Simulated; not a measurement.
C₄H₄O: geometry relaxation (part 1 of 2)

- system: C₄H₄O (molecule in a box, 9 atoms in the cell)
- method: DFT PBE, scalar-relativistic, plane waves, PAW, no spin polarisation

It belongs to a series of runs on one base structure; here: gas reference in a box. Figures and captions count atoms from 1; the log counts them from 0 in places.

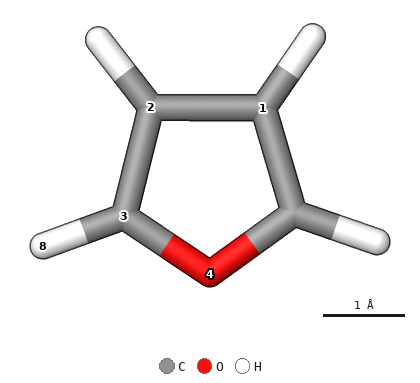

*The starting structure (stick view of the molecule without its box, seen on its broad side; atoms are numbered from 1 in the order of the input).*

Bond lengths as drawn: C–C 1.37 to 1.40 Å, C–H 1.07 to 1.09 Å and C–O 1.29 to 1.30 Å.

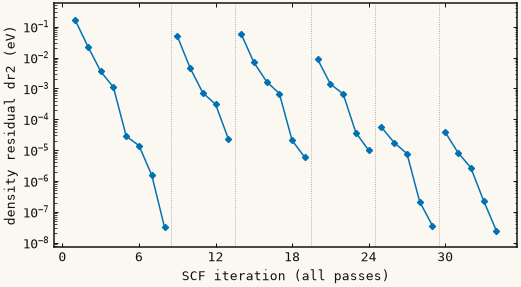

*Convergence of the self-consistent field: density residual dr2 against the SCF iteration. The dotted lines part the SCF passes of the relaxation: geometry steps, rejected trials and re-solves on a re-selected basis.*

The 6 passes take 5 to 8 iterations each, 34 in all.

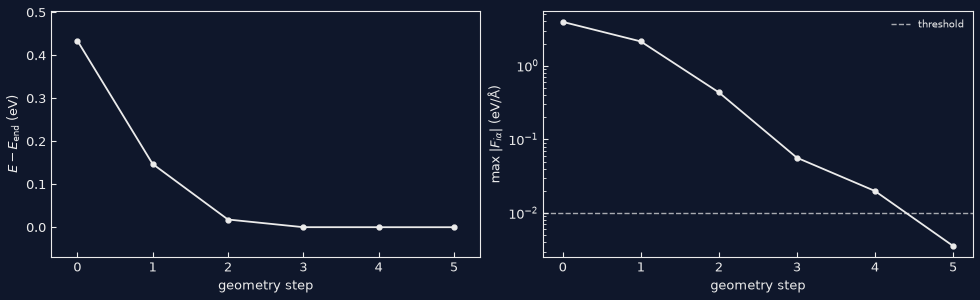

*Progress of the relaxation, step by step (the first geometry is step 0 here and step 1 in the log).*

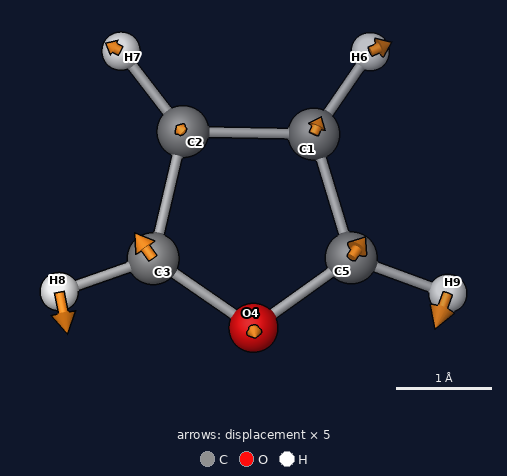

*The starting structure with the displacements as orange arrows, magnified 5 times (ball-and-stick view of the molecule without its box, seen at a tilt). The two geometries are laid on each other by the best rigid fit.*

H8 moves most after the best rigid fit: 0.094 Å. By element the largest moves are H 0.094 Å, C 0.070 Å, O 0.031 Å. Distances before and after: C3–O4 1.286 → 1.367 Å, O4–C5 1.295 → 1.367 Å, C2–C3 1.403 → 1.364 Å, C1–C2 1.398 → 1.433 Å. Among the angles that change: O4–C3–H8 126.1° → 115.7°, C2–C3–H8 124.0° → 133.8°, O4–C5–H9 125.0° → 115.7°. Over 5 geometry steps the energy falls by 0.434 eV. The largest force component goes from 3.9 to 0.0036 eV/Å. (Atoms are counted from 1 in the order of the input.)

These pictures come from the run below.

The input:
```yaml
crystal:
  lattice:
    - [15.1137645268, 0.0, 0.0]
    - [0.0, 14.621964414, 0.0]
    - [0.0, 0.0, 15.0]
  atoms:
    - { symbol: C, position: [0.5100231898, 0.55282406, 0.4955823988] }
    - { symbol: C, position: [0.4239813231, 0.5180267851, 0.4911041626] }
    - { symbol: C, position: [0.4348721635, 0.4244692913, 0.508616023] }
    - { symbol: O, position: [0.5174257365, 0.4061546708, 0.519191256] }
    - { symbol: C, position: [0.5641296077, 0.4802401169, 0.5142687873] }
    - { symbol: H, position: [0.5270682775, 0.6238535504, 0.4860475533] }
    - { symbol: H, position: [0.3639066885, 0.5547086275, 0.4794864731] }
    - { symbol: H, position: [0.3812913182, 0.3761464496, 0.5109572169] }
    - { symbol: H, position: [0.6360933115, 0.4834161319, 0.5205135269] }
  symmetry: { detect: false }
basis:
  ecutwfc: 420
kpoints:
  mp_grid: { grid: [1, 1, 1] }
hamiltonian:
  xc: pbe
scf:
  occupations: { method: gaussian, width: 0.005 }
output:
  forces: true
  eigenvalues: true
relax:
  adjacent_minimum: "off"
  f_tol: 0.01
  max_steps: 120
```

Launched with:
```bash
dft run input.yaml --threads 4 --pin off --max-ram 11264MiB --backend cpu --events-out ev --progress --plain --runs-dir out
```

The program's output:
```
Engine: dft, x86_64-unknown-linux-gnu
Pseudopotentials: kind: paw
Pseudopotential: C, paw, valence charge 4, recommended cutoff 420 eV (normal), C.paw
Pseudopotential: O, paw, valence charge 6, recommended cutoff 420 eV (normal), O.paw
Pseudopotential: H, paw, valence charge 1, recommended cutoff 420 eV (normal), H.paw
Functional definition: PBE
  parameter kappa = 0.804
  parameter beta = 0.06672455060314922
  exchange = pbe_x(kappa = kappa, mu = beta*pi^2/3)
  correlation = pbe_c(beta = beta)
Crystal: 9 atoms, lattice volume = 3314.894 Å³
Basis set: ecut = 420 eV, 64733 PW (Γ), exchange–correlation on 216×200×216 points (8 copies of the dense FFT grid, shifted against one another)
Bands: 22, of which v1, the nominal top of the filled ones, is band 13 counted from 1 (12 counted from 0)
Symmetry: 1 space group operations
k-points: 1
Non-local potential: C, projectors of the file, l = 0: 2, l = 1: 2, l = 2: 1
Non-local potential: O, projectors of the file, l = 0: 2, l = 1: 2, l = 2: 1
Non-local potential: H, projectors of the file, l = 0: 2, l = 1: 1
PAW form: soft (Blöchl's): semilocal exchange-correlation on the pseudo side does not see the compensation charge
PAW one-centre angular grid: C, 110 points (default); XC on 64 Gauss nodes
PAW one-centre angular grid: O, 110 points (default); XC on 64 Gauss nodes
PAW one-centre angular grid: H, 110 points (default); XC on 64 Gauss nodes
Initial density: superposition of atomic densities (neutral atoms: chi_scale 0, normalization atom), corrected by the library's trained network
Initial wavefunctions: pseudopotential atomic-orbital guess
Functional: x = pbe(κ = 0.804, μ = 0.2195149727645171), c = pbe(β = 0.06672455060314922)
SCF iter   1: F=—  HF=-1632.931399 eV  |F-HF|=—  |Δ(HF+E_count)|=         —  Δρ=2.01e-3  dr2=1.65e-1  ethr=1.77e-3  ⟨swp⟩=11.0  Hψ=181  notcnv=0
preconditioner: auto → Resta (q_TF=auto, 1.216 Å⁻¹)  ε∞=1.1  [insulator: Δε(μ)=4.928 eV  Ē_g=10.864 eV  σ=0.005 eV  W_gap=1.00  n_scr=92 (ndim 8)  ℏωp=2.9 eV  f_vac=0.924  D(μ)=0.00/eV (n_scr^D=0)  ε∞_Penn≈1.1  vacuum switching on, ρ_ref=8.6e-3 e/Å³]
SCF iter   2: F=—  HF=-1632.896695 eV  |F-HF|=—  |Δ(HF+E_count)|=   3.47e-2  Δρ=9.59e-4  dr2=2.28e-2  ethr=6.35e-4  ⟨swp⟩=4.0  Hψ=52  notcnv=0  defer=2
SCF iter   3: F=—  HF=-1632.895059 eV  |F-HF|=—  |Δ(HF+E_count)|=   1.64e-3  Δρ=4.03e-4  dr2=3.57e-3  ethr=8.77e-5  ⟨swp⟩=4.0  Hψ=47  notcnv=0  defer=2
SCF iter   4: F=—  HF=-1632.897295 eV  |F-HF|=—  |Δ(HF+E_count)|=   2.24e-3  Δρ=1.63e-4  dr2=1.09e-3  ethr=1.37e-5  ⟨swp⟩=6.0  Hψ=60  notcnv=0  defer=2
SCF iter   5: F=—  HF=-1632.897419 eV  |F-HF|=—  |Δ(HF+E_count)|=   1.25e-4  Δρ=3.12e-5  dr2=2.84e-5  ethr=4.18e-6  ⟨swp⟩=7.0  Hψ=64  notcnv=0  defer=2
SCF iter   6: F=—  HF=-1632.897463 eV  |F-HF|=—  |Δ(HF+E_count)|=   4.34e-5  Δρ=1.89e-5  dr2=1.40e-5  ethr=1.09e-7  ⟨swp⟩=6.0  Hψ=60  notcnv=0  defer=2
iter 7 did not close the SCF: its close was put off until two iterations running show no level that it waits for move by more than its bar (scf_convergence_deferred on its scf_iter line)
SCF iter   7: F=-1632.897464 eV  HF=-1632.897466 eV  |F-HF|=1.18e-6  |Δ(HF+E_count)|=   2.87e-6  Δρ=5.10e-6  dr2=1.55e-6  ethr=9.62e-9  ⟨swp⟩=20.0  Hψ=209  notcnv=0
SCF iter   8: F=-1632.897465 eV  HF=-1632.897465 eV  |F-HF|=8.78e-9  |Δ(HF+E_count)|=   4.38e-7  Δρ=1.12e-6  dr2=3.18e-8  ethr=5.98e-9  ⟨swp⟩=8.0  Hψ=122  notcnv=0
SCF 1 converged in 8 iterations: F = -1632.897465 eV  dr2 = 3.18e-8
  greatest PAW one-centre occupation: 0.870 electrons in one spin orbital (limit 2), on the O atom at site 3 (counted from 0), in its partial waves of l = 0
relax step   1: F+E_penalty+E_count = -1632.89746515 eV  Δ(F+E_penalty+E_count) = +0.000e0 eV  max|allowed force component| = 3.942e0 eV/Å  Δτ_max = 0.0000 Å  (8 SCF iters, dr2 threshold 2.50e-6 eV, accepted)
Initial density: handed on by an earlier stage of this run
Initial wavefunctions: those handed on with the density
iter 1 solved again at ethr=1.84e-4 eV; its pass at ethr=3.10e-3 eV (dr2=4.78e-2 eV) is discarded
SCF iter   1: F=—  HF=-1633.198980 eV  |F-HF|=—  |Δ(HF+E_count)|=         —  Δρ=1.52e-3  dr2=5.00e-2  ethr=1.84e-4  ⟨swp⟩=2.0  Hψ=89  notcnv=0  defer=1
preconditioner: auto → Resta (q_TF=auto, 1.216 Å⁻¹)  ε∞=1.1  [insulator: Δε(μ)=4.735 eV  Ē_g=10.572 eV  σ=0.005 eV  W_gap=1.00  n_scr=92 (ndim 8)  ℏωp=2.9 eV  f_vac=0.940  D(μ)=0.00/eV (n_scr^D=0)  ε∞_Penn≈1.1  vacuum switching on, ρ_ref=8.1e-3 e/Å³]
SCF iter   2: F=—  HF=-1633.184878 eV  |F-HF|=—  |Δ(HF+E_count)|=   1.41e-2  Δρ=5.28e-4  dr2=4.67e-3  ethr=1.84e-4  ⟨swp⟩=3.0  Hψ=36  notcnv=0  defer=1
SCF iter   3: F=—  HF=-1633.184461 eV  |F-HF|=—  |Δ(HF+E_count)|=   4.17e-4  Δρ=2.35e-4  dr2=7.25e-4  ethr=1.80e-5  ⟨swp⟩=6.0  Hψ=49  notcnv=0  defer=2
SCF iter   4: F=—  HF=-1633.184657 eV  |F-HF|=—  |Δ(HF+E_count)|=   1.96e-4  Δρ=8.54e-5  dr2=3.06e-4  ethr=2.79e-6  ⟨swp⟩=6.0  Hψ=64  notcnv=0  defer=2
SCF iter   5: F=-1633.184595 eV  HF=-1633.184603 eV  |F-HF|=7.40e-6  |Δ(HF+E_count)|=   5.45e-5  Δρ=3.43e-5  dr2=2.35e-5  ethr=3.85e-7  ⟨swp⟩=18.0  Hψ=174  notcnv=0
SCF 2 converged in 5 iterations: F = -1633.184595 eV  dr2 = 2.35e-5
  greatest PAW one-centre occupation: 0.868 electrons in one spin orbital (limit 2), on the O atom at site 3 (counted from 0), in its partial waves of l = 0
relax step   2: F+E_penalty+E_count = -1633.18459511 eV  Δ(F+E_penalty+E_count) = -2.871e-1 eV  max|allowed force component| = 2.139e0 eV/Å  Δτ_max = 0.0384 Å  (5 SCF iters, dr2 threshold 1.00e-4 eV, accepted)
iter 1 solved again at ethr=2.25e-4 eV; its pass at ethr=3.10e-3 eV (dr2=5.85e-2 eV) is discarded
SCF iter   1: F=—  HF=-1633.328506 eV  |F-HF|=—  |Δ(HF+E_count)|=         —  Δρ=1.81e-3  dr2=5.95e-2  ethr=2.25e-4  ⟨swp⟩=3.0  Hψ=100  notcnv=0  defer=1
preconditioner: auto → Resta (q_TF=auto, 1.216 Å⁻¹)  ε∞=1.1  [insulator: Δε(μ)=4.711 eV  Ē_g=10.504 eV  σ=0.005 eV  W_gap=1.00  n_scr=92 (ndim 8)  ℏωp=2.9 eV  f_vac=0.940  D(μ)=0.00/eV (n_scr^D=0)  ε∞_Penn≈1.1  vacuum switching on, ρ_ref=8.0e-3 e/Å³]
SCF iter   2: F=—  HF=-1633.313939 eV  |F-HF|=—  |Δ(HF+E_count)|=   1.46e-2  Δρ=7.19e-4  dr2=7.02e-3  ethr=2.25e-4  ⟨swp⟩=3.0  Hψ=68  notcnv=0  defer=3
SCF iter   3: F=—  HF=-1633.313977 eV  |F-HF|=—  |Δ(HF+E_count)|=   3.78e-5  Δρ=2.71e-4  dr2=1.67e-3  ethr=2.70e-5  ⟨swp⟩=2.0  Hψ=34  notcnv=0  defer=4
SCF iter   4: F=—  HF=-1633.314038 eV  |F-HF|=—  |Δ(HF+E_count)|=   6.11e-5  Δρ=1.42e-4  dr2=6.82e-4  ethr=6.43e-6  ⟨swp⟩=4.0  Hψ=39  notcnv=0  defer=4
SCF iter   5: F=—  HF=-1633.313929 eV  |F-HF|=—  |Δ(HF+E_count)|=   1.09e-4  Δρ=4.13e-5  dr2=2.07e-5  ethr=2.62e-6  ⟨swp⟩=3.0  Hψ=40  notcnv=0  defer=4
SCF iter   6: F=-1633.313941 eV  HF=-1633.313944 eV  |F-HF|=3.28e-6  |Δ(HF+E_count)|=   1.56e-5  Δρ=1.21e-5  dr2=5.79e-6  ethr=7.95e-8  ⟨swp⟩=19.0  Hψ=169  notcnv=0
SCF 3 converged in 6 iterations: F = -1633.313941 eV  dr2 = 5.79e-6
  greatest PAW one-centre occupation: 0.867 electrons in one spin orbital (limit 2), on the O atom at site 3 (counted from 0), in its partial waves of l = 0
relax step   3: F+E_penalty+E_count = -1633.31394086 eV  Δ(F+E_penalty+E_count) = -1.293e-1 eV  max|allowed force component| = 4.352e-1 eV/Å  Δτ_max = 0.0580 Å  (6 SCF iters, dr2 threshold 1.00e-4 eV, accepted)
SCF iter   1: F=—  HF=-1633.333381 eV  |F-HF|=—  |Δ(HF+E_count)|=         —  Δρ=7.99e-4  dr2=8.88e-3  ethr=5.43e-4  ⟨swp⟩=3.0  Hψ=63  notcnv=0  defer=2
preconditioner: auto → Resta (q_TF=auto, 1.216 Å⁻¹)  ε∞=1.1  [insulator: Δε(μ)=4.761 eV  Ē_g=10.612 eV  σ=0.005 eV  W_gap=1.00  n_scr=92 (ndim 8)  ℏωp=2.9 eV  f_vac=0.941  D(μ)=0.00/eV (n_scr^D=0)  ε∞_Penn≈1.1  vacuum switching on, ρ_ref=8.2e-3 e/Å³]
SCF iter   2: F=—  HF=-1633.331739 eV  |F-HF|=—  |Δ(HF+E_count)|=   1.64e-3  Δρ=3.49e-4  dr2=1.39e-3  ethr=3.41e-5  ⟨swp⟩=3.0  Hψ=50  notcnv=0  defer=2
SCF iter   3: F=—  HF=-1633.331938 eV  |F-HF|=—  |Δ(HF+E_count)|=   1.98e-4  Δρ=1.63e-4  dr2=6.64e-4  ethr=5.36e-6  ⟨swp⟩=5.0  Hψ=52  notcnv=0  defer=2
SCF iter   4: F=—  HF=-1633.331795 eV  |F-HF|=—  |Δ(HF+E_count)|=   1.43e-4  Δρ=4.53e-5  dr2=3.67e-5  ethr=2.55e-6  ⟨swp⟩=3.0  Hψ=43  notcnv=0  defer=2
SCF iter   5: F=-1633.331794 eV  HF=-1633.331800 eV  |F-HF|=5.89e-6  |Δ(HF+E_count)|=   4.88e-6  Δρ=1.69e-5  dr2=9.88e-6  ethr=4.55e-8  ⟨swp⟩=19.0  Hψ=158  notcnv=0
SCF 4 converged in 5 iterations: F = -1633.331794 eV  dr2 = 9.88e-6
```

The PBE relaxation behind this (9 atoms in its input) needed 15 s (wall time) on 4 threads of AMD EPYC 9R45 (Zen 5). The host was shared, so the time is rough. The program was a development build.
